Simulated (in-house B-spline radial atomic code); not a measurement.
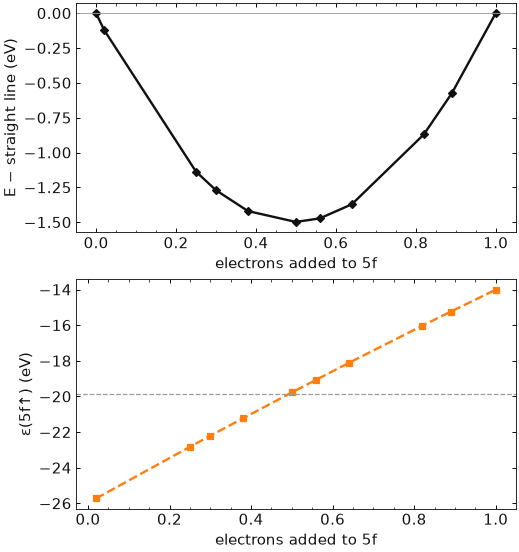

The calculation used an in-house B-spline radial code at this level: scalar-relativistic (spin-free one-electron X2C) PBEsol, spin-polarised, spherical fractional occupations, Fermi nucleus, basis-set limit. The occupation of the 5f shell is varied from Th³⁺ ([Rn] 6d1 (high spin)) to Th²⁺ ([Rn] 5f1 6d1 (high spin)), with spherical fractional occupations. The plot shows the total energy less the straight line between the end points, and the eigenvalue of 5f↑ (the dashed line is minus the energy to take the whole electron out).

**What does the shape say about the method?**

The curve is convex (below the straight line), with the largest deviation among the points computed, −1.50 eV, at 0.5. The end points differ by 19.8 eV, the energy to take the electron out. The eigenvalue, which is the slope of the energy (Janak's theorem), moves from −25.7 eV at 0.02 to −14.0 eV at 1; for a straight line it would stay constant, and a parabola would sag by an eighth of this change, scaled to a whole electron, 1.49 eV. Convexity is the mark of the delocalisation error, which puts fractional charges too low; for p, d and f shells the spherical spreading of the fraction adds to it.

Cost: 11 timed runs behind this took 0.25 to 0.37 s of wall time each (median 0.26 s), on one thread (processor not recorded).
